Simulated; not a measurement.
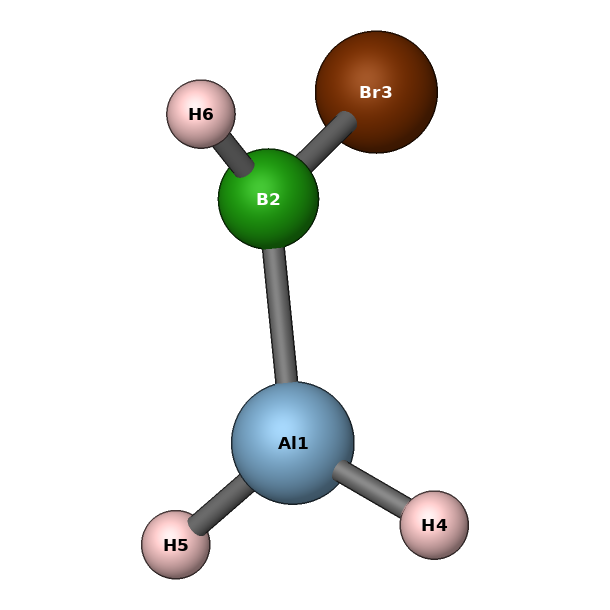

The questions are on Mulliken charges. The geometry was computed by an optimisation with PBE0-D4/def2-TZVP. No frequency run is at hand to confirm it as a minimum. Level of theory: RKS PBE0-D4/def2-TZVP.

> Which atom carries the highest charge (most positive or least negative)?

Al1 (0.26 e).

> And the lowest?

H4, H5 (−0.09 e).

Give the Mulliken charges atom by atom.

```
atom  value (e)
 Al1       0.26
  B2      −0.05
 Br3      −0.08
  H4      −0.09
  H5      −0.09
  H6       0.06
```

Mulliken values depend strongly on the basis set and can even reverse the polarity of a bond.

Cost: the PBE0-D4/def2-TZVP relaxation behind this (6 atoms in its input) took 65 s of wall time on 2 threads of Arm Neoverse V1. The host was shared with other jobs. The program was a development build.
